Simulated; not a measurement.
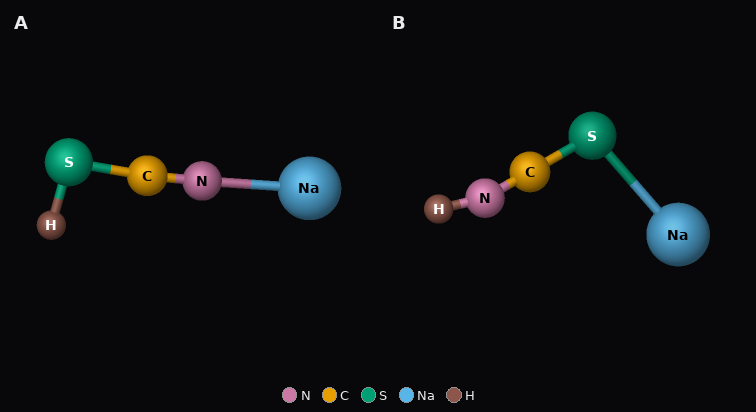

2 stationary structures of one formula. Charge +1, singlet. Geometries: PBE0-D4/def2-TZVP. Electronic energies: RHF-CCSD(T) (frozen core)/def2-TZVPP, without zero-point energy. No frequency run is at hand to confirm each as a minimum.

Which structure is the most stable?

A is lowest; B lies 23.1 kJ/mol above it.

Give E(B) − E(A) in kJ/mol at these levels too: PBE0-D4/def2-TZVPP; PBE0-D4/def2-TZVP; B3LYP-D4/def2-TZVPP; ωB97M-V/def2-TZVPP; PBE-D4/def2-TZVPP; r2SCAN-D4/def2-TZVPP; RHF-CCSD(T) (frozen core)/def2-TZVPP.

| level | E(B) − E(A) (kJ/mol) |
| --- | --- |
| PBE0-D4/def2-TZVPP | +0.7 |
| PBE0-D4/def2-TZVP | +1.3 |
| B3LYP-D4/def2-TZVPP | +5.4 |
| ωB97M-V/def2-TZVPP | +14.3 |
| PBE-D4/def2-TZVPP | −4.7 |
| r2SCAN-D4/def2-TZVPP | −2.7 |
| RHF-CCSD(T) (frozen core)/def2-TZVPP | +23.1 |

Run times: 14 timed runs behind this (inputs of 5 atoms) took 1.6 to 49 s of wall time each (median 3.6 s), on 2 threads of Arm Neoverse V1. The hosts were shared, so the times are rough. The program was a development build.
